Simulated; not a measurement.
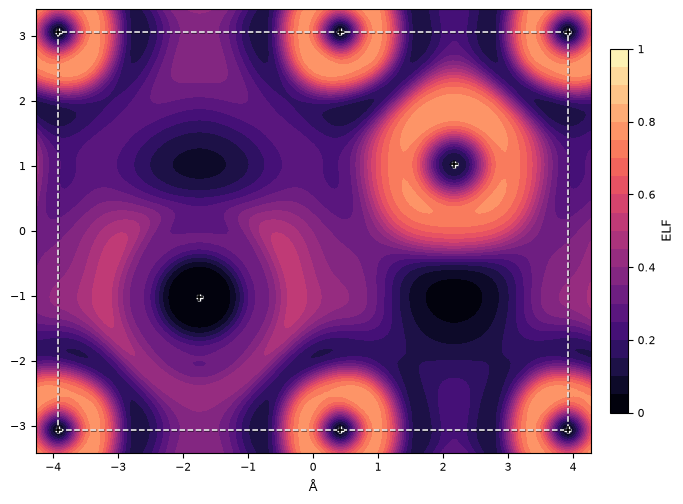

The ELF on a plane through atoms (crosses mark nuclei in the plane).

All numbers below come from DFT PBE, scalar-relativistic, plane waves, PAW.

Candidates:
A. Li4GeN2, a = 10.09 Å, b = 3.19 Å, c = 5.29 Å, α = 90.00°, β = 112.51°, γ = 90.00°. Space group Cm; a cell that goes back to a database of computed crystals (as listed there, or changed since), not necessarily the ambient phase; a generated structure, not necessarily the stable one; changed on purpose from its base cell (volume × 0.94, shape and atoms relaxed); computed pressure about 2 GPa in this cell.
B. Mo2W3, a = 3.17 Å, b = 4.49 Å, c = 22.47 Å, α = 90.00°, β = 90.00°, γ = 90.00°. Space group Fmmm; a generated structure, not necessarily the stable one; computed without spin polarisation.
C. Nb2SnSe, a = 3.54 Å, b = 3.54 Å, c = 7.84 Å, α = 90.00°, β = 90.00°, γ = 120.00°. Space group P-6m2; a cell that goes back to a database of computed crystals (as listed there, or changed since), not necessarily the ambient phase; a generated structure, not necessarily the stable one; changed on purpose from its base cell (volume × 1.10, shape and atoms relaxed); computed pressure about −10 GPa in this cell.

Which system is this?

Candidate C: Nb2SnSe on the (110) plane of the conventional cell, which holds Nb, Sn and Se. Nb–Se (2.69 Å): the ELF is about 0.35 at the midpoint. Nb–Sn (2.98 Å): the ELF is about 0.40 at the midpoint.

Wall times: PBE fixed-volume relaxation (2 runs, 4 to 7 atoms), 2.2 to 2.3 min each; PBE cell relaxation (5 atoms), 9.2 min. They ran on one thread of Intel Xeon 6975P-C (Granite Rapids) or Intel Xeon at 2.5 GHz (Skylake/Cascade Lake). Launch command: `dft run input.yaml --threads 1 --pin off --max-ram 2560MiB --backend cpu --events-out ev --progress --plain --runs-dir out`. Each time covers all that its run computed. The hosts were shared, and the program was a development build.
